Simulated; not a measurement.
# Band gap in an electric field: 1T-BiSeBr monolayer

Runs of 1T-BiSeBr monolayer, by LDA; each point is a run of its own. Spin–orbit coupling is left out, which changes the bands of Bi strongly.

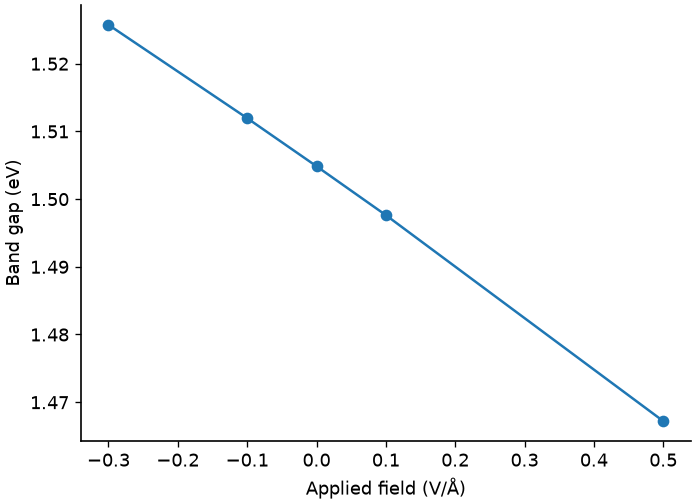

Without a field the gap is 1.50 eV; at 0.5 V/Å it is 1.47 eV.

| Applied field (V/Å) | Band gap (eV) |
| --- | --- |
| −0.3 | 1.53 |
| −0.1 | 1.51 |
| 0 | 1.50 |
| 0.1 | 1.50 |
| 0.5 | 1.47 |

Values given without a source come from calculations.

Measured cost of this study's runs, whether or not they are used above (LDA, BiSeBr, 3 atoms, k-mesh 12×12×1, cutoff 420 eV), all on 4 threads of Intel Xeon 6975P-C (Granite Rapids), shared host:

| run | runs | wall time |
| --- | --- | --- |
| SCF, bands and DOS | 2 | 7 to 7.3 s each |
| SCF and bands | 3 | 3.5 to 3.8 s each |
